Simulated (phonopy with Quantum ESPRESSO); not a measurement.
# Vibrational modes of GeCl₂

A single layer of GeCl₂ with a hexagonal cell, 2.9 Å from its lowest to its highest nuclei. Drawn is one of the zone-centre modes. The arrows give direction and relative size of each atom's displacement. Modes computed with LDA in Quantum ESPRESSO and phonopy by finite displacements in a 1 × 1 × 1 supercell (9 × 9 × 1 k-points for the unit cell).

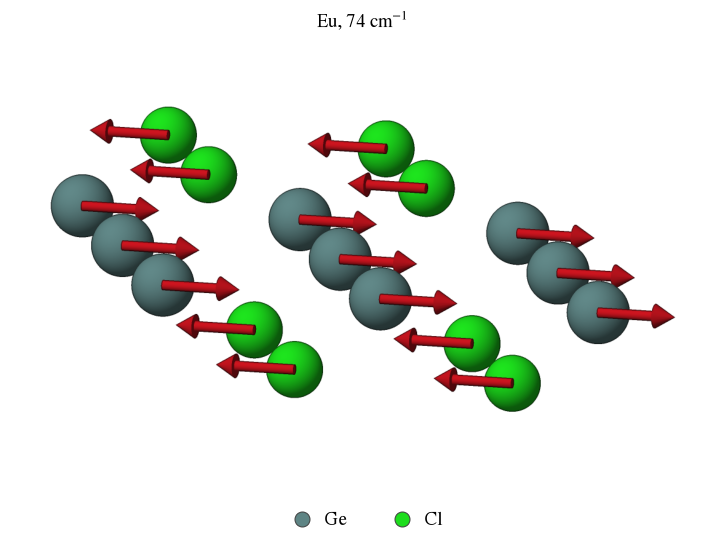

The Eu mode at 74 cm⁻¹ is twofold, so the motion can also point elsewhere; in it Cl has 51 % of the kinetic energy.

Cost of the run (Quantum ESPRESSO, forces on displaced supercells, LDA, GeCl2, 3 atoms, k-mesh 9×9×1, supercell 1×1×1): 1.8 min of wall time on 4 threads of Arm Neoverse V1, shared host.

[This study's Quantum ESPRESSO runs used version 7.5.]
